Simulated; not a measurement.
The system is Au-Pt-Au stack of (111) layers.

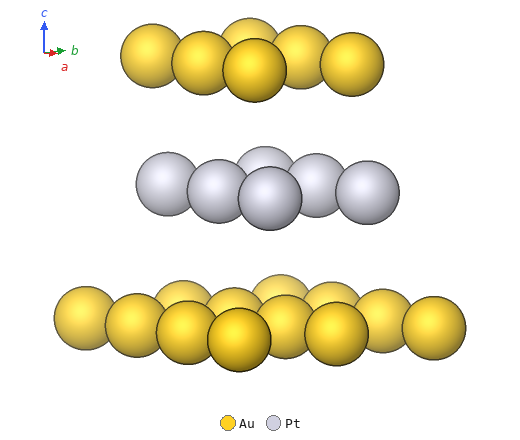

The structure (gold yellow, platinum light grey). 3×2×1 cells are drawn. Some periodic images of atoms are drawn too.

The cell holds 3 atoms: 2 Au and 1 Pt. Cell: a = 2.747 Å, b = 2.747 Å, c = 32.853 Å, α = 90.0°, β = 90.0°, γ = 120.0°. Vacuum lies along c.

```xyz
3
Lattice="2.7473 0.0000 0.0000 -1.3736 2.3792 0.0000 0.0000 0.0000 32.8529" Properties=species:S:1:pos:R:3
Au    0.0000    0.0000    5.3445
Pt    0.0000    1.5861    7.7632
Au    1.3736    0.7931   10.1819
```

Computed with an electronic-structure code: DFT PBEsol, scalar-relativistic, plane waves, PAW. Settings: cutoff 420 eV, 18×18×1 k-mesh, Methfessel-Paxton occupations, smearing width 0.2 eV, 24×24×1 scattering mesh, 6×6×1 q-mesh. Values taken over the cell's volume include its vacuum. No spin–orbit coupling, which matters for Au and Pt. The structure is a hand-built model.

The cell's resistivity over its height.

Q: What does the calculation give for the sheet resistance against temperature?

Above the Debye range the phonon population grows as T, and so does the scattering: the resistivity is close to linear in T. The sheet resistance, along x is 40.2 Ω/square at 300 K.

Sheet resistance, along x against temperature:

```tsv
temperature (K)	sheet resistance, along x (Ω/square)
20	0.348
50	3.70
77	7.89
100	11.5
150	19.0
200	26.2
300	40.2
400	54.1
600	81.9
800	110
```

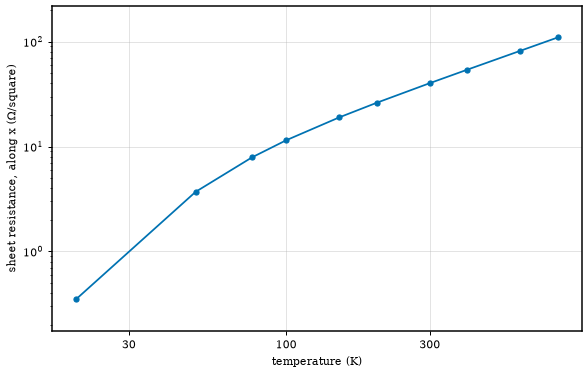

Sheet resistance, along x against temperature.

Cost of the run (DFPT phonons and electron-phonon coupling, PBEsol, PtAu2, 3 atoms, k-mesh 18×18×1, cutoff 420 eV, q-mesh 6×6×1, dense mesh 24×24×1): 31 min of wall time on 4 threads of Arm Neoverse V2, shared host.

[Logs are printed without paths, hosts, clocks, repeated set-up lines and the standing remarks that a program may print on its own settings, such as how far it seeks lower states.]

[Hosts, paths, dates, database ids (printed as entryN), source tags and the programs' standing remarks are cut or masked in the printed files.]
